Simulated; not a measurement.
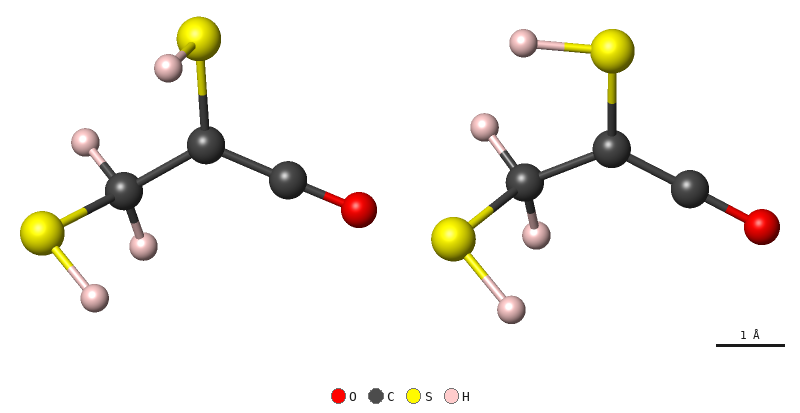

Two geometries of C3H4OS2, drawn at one scale. One is the start of a relaxation, the other its converged end. Style: ball-and-stick. Shown at a tilt.

Theory: RHF/def2-SVP. (no spin polarisation; force threshold 0.015 eV/Å; at most 40 steps)

### Which one is relaxed?

The left one is the relaxed one. The run was meant to prepare an end point of a later path (torsion) calculation, from a guessed geometry; whether the relaxed structure still is that end point isn't judged here. An H atom moves most after the best rigid fit: 1.04 Å. By element the largest moves are H 1.04 Å, S 0.40 Å, O 0.27 Å, C 0.18 Å. Among the contacts that change: C–O 1.210 → 1.136 Å, C–H 1.141 → 1.089 Å, H–S 1.370 → 1.335 Å, C–C 1.480 → 1.505 Å. Bond angles that change, for instance: S–C–H 105.2° → 109.2°, S–C–C 119.7° → 122.1°. Among other motions, groups turn about C–S by about 70°. After 10 accepted moves (11 points after the start) the energy has fallen by 16.3 kcal/mol. Largest force component: 5.3 eV/Å at the start, 0.0057 eV/Å at the end. The line search rejected the trial step at point 7 of the run, counted from 0. The run took 18 s on 2 threads of Intel(R) Xeon(R) Platinum 8488C (Sapphire Rapids), with other jobs on the host, peak memory 0.26 GiB.
